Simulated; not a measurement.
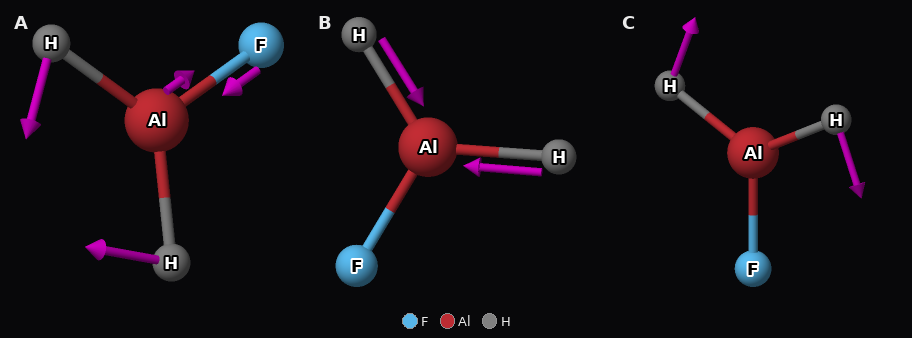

3 normal modes of one molecule or complex, as arrows. Harmonic vibrations computed with RKS PBE0-D4/def2-TZVP at a stationary point of the same level.

### Match the panels to the wavenumbers 550 cm⁻¹, 846 cm⁻¹, 1962 cm⁻¹.

A: 846 cm⁻¹
B: 1962 cm⁻¹, in-phase stretching of 2 Al–H bonds
C: 550 cm⁻¹, F–Al–H bending

Timing: a run of the PBE0-D4/def2-TZVP vibrational analysis behind this (4 atoms in its input) needed 3 s on 4 threads of Arm Neoverse V2. The host was shared, so the time is rough. The program was a development build.
